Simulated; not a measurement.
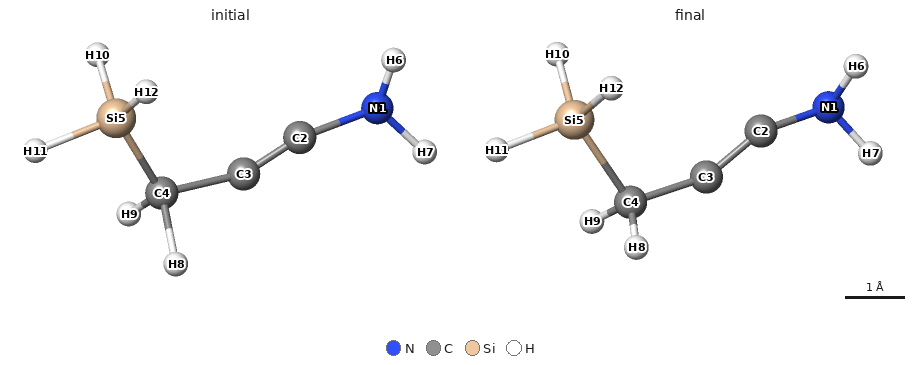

The structure of C₃H₇NSi (charge −1, multiplicity 2) before (left) and after (right) a relaxation, at one scale.

The picture is a ball-and-stick view, seen at a tilt.

Computed with UKS BHLYP-d4/def2-mTZVP.

Input
```yaml
crystal:
  periodic: [false, false, false]
  atoms:
    - {symbol: N, position_ang: [1.305801, 2.738511, -0.430778]}
    - {symbol: C, position_ang: [0.857595, 1.355314, -0.083883]}
    - {symbol: C, position_ang: [0.834676, 0.265680, 0.268068]}
    - {symbol: C, position_ang: [0.212612, -1.128053, 0.502295]}
    - {symbol: Si, position_ang: [-1.366247, -1.425401, -0.224420]}
    - {symbol: H, position_ang: [0.651154, 3.270237, -0.836219]}
    - {symbol: H, position_ang: [2.120088, 3.252498, 0.191622]}
    - {symbol: H, position_ang: [0.195050, -1.249936, 1.943838]}
    - {symbol: H, position_ang: [1.082732, -1.809139, 0.156569]}
    - {symbol: H, position_ang: [-1.046587, -1.433828, -1.738493]}
    - {symbol: H, position_ang: [-1.672535, -2.883938, 0.071464]}
    - {symbol: H, position_ang: [-2.251743, -0.764035, 0.007472]}
basis:
  gaussian: {orbitals: def2-mTZVP, point_charges: [{charge: 0.50, position_ang: [6.181, 0.991, -0.935]}]}
total_charge: -1
magnetization: {spin_polarized: true, initial_magnetization: 1}
hamiltonian: {xc: {name: BHLYP}, dispersion: d4}
relax: {f_tol: 0.001, max_steps: 3}
output: {forces: true}
```

Command:
```bash
dft run in.yaml --threads 4 --pin off --events-out ev --progress --plain --max-ram 10444MiB
```

### Summarise the run.

The relaxation stopped without meeting its thresholds, so the last structure isn't shown to be converged. The input was poor on purpose: steps. The atom that moves furthest after the best rigid fit is H8 (0.34 Å). By element the largest moves are H 0.34 Å, C 0.22 Å, N 0.17 Å, Si 0.15 Å. Near-neighbour distances that change, for instance: C4–H8 1.447 → 0.979 Å, Si5–H12 1.129 → 1.426 Å, N1–C2 1.495 → 1.345 Å, C4–Si5 1.763 → 1.889 Å. Bond angles that change, for instance: Si5–C4–H9 116.8° → 104.3°, H6–N1–H7 118.5° → 108.0°, C3–C4–H9 100.5° → 110.6°. The energy falls by 435.1 kJ/mol in 2 geometry steps. The largest force component goes from 12 to 4.9 eV/Å.

Limits of the set-up: the basis has no diffuse functions, which an anion needs.

The run behind this (12 atoms in its input) lasted 13 s of wall time on 4 threads of AMD EPYC 7B13. The host was shared, and the program was a development build.
